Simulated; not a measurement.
```xyz
13

C    -0.9128    1.7715   -0.2760
C    -0.2596    0.5937    0.4195
N     0.2489   -0.3693   -0.5422
Ge    0.8311   -1.9987    0.0796
H    -0.1874    2.3092   -0.8940
H    -1.3187    2.4798    0.4504
H    -1.7220    1.4316   -0.9254
H    -1.0032    0.0849    1.0435
H     0.5165    0.9643    1.1091
H     0.9027    0.0632   -1.1819
H     1.3806   -2.7742   -1.1269
H    -0.3866   -2.7076    0.6947
H     1.9311   -1.8830    1.1646
```

Geometry: PBE0-D4/def2-TZVP.

Level of theory: RKS PBE0-D4/def2-TZVPP.

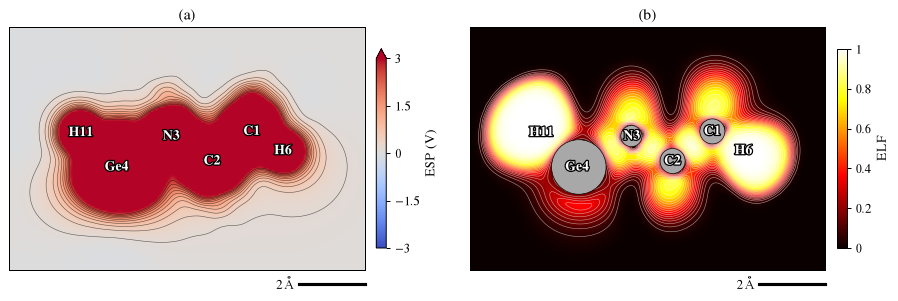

C$_{2}$H$_{9}$GeN (SMILES CC[NH][GeH3]). (a) electrostatic potential; (b) ELF on the plane of atoms N3, Ge4 and H11. Grey discs cover the atomic cores in the ELF map.

Q: What do the fields say about this system?

A: The plane passes through C, N, Ge and H nuclei.
C–N (1.45 Å): the ELF peaks at about 0.90 between the atoms: localised, covalent bonding.
C–C (1.52 Å): the ELF peaks at about 0.95 between the atoms; localised, covalent bonding.
Ge–N (1.84 Å): the ELF peaks at about 0.90 in the valence shell of N, 0.6 Å from its nucleus, and is about 0.50 at the midpoint.
C–H (1.09 Å): the ELF climbs to about 1 towards the hydrogen, as it does in any bond to H; a covalent bond by its length.
Ge–H (1.54 Å): the ELF climbs to about 1 towards the hydrogen.
The potential has no marked negative region in this plane.

Timing: the PBE0-D4/def2-TZVPP single point behind this (13 atoms in its input) took 4.8 s (wall time) on 2 threads of AMD EPYC 7R13. Launch command: `dft run in.yaml --threads 2 --pin off --events-out ev --progress --plain --max-ram 22528MiB --backend cpu`. The host was shared, and the program was a development build.
